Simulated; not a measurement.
# Electronic density of states of glassy 72B₂O₃-28MgO (mol %)

Glassy 72B₂O₃-28MgO (mol %). The cell has 104 atoms. It was melted and quenched with a classical force field, then relaxed with the functional used here. An RPBE calculation by the program (a plane-wave cutoff of 420 eV and the Γ point alone). The curves show what each element contributes.

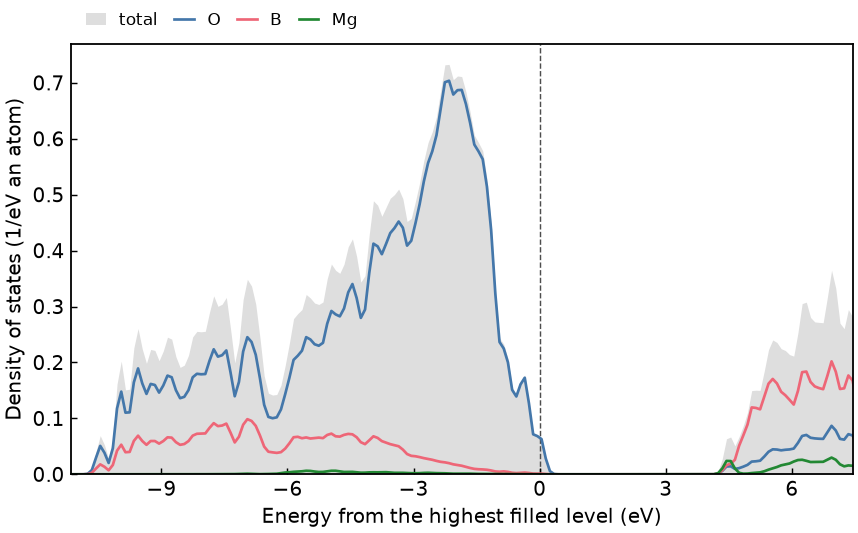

Filled and empty levels are 4.5 eV apart. Only the Γ point was run; other k-points may narrow this a little. The uppermost 1.5 eV of filled states are almost all O p. Gaps from RPBE are as a rule too small. Another cell of the same composition would give somewhat different levels, above all at the edges of the gap, where single levels can stand apart from the rest.

Cost of the run (SCF and DOS, RPBE, Mg7B36O61, 104 atoms, k-mesh 1×1×1, cutoff 420 eV): 15 s of wall time on 4 threads of Intel Xeon Platinum 8259CL at 2.50GHz (Skylake/Cascade Lake), shared host.
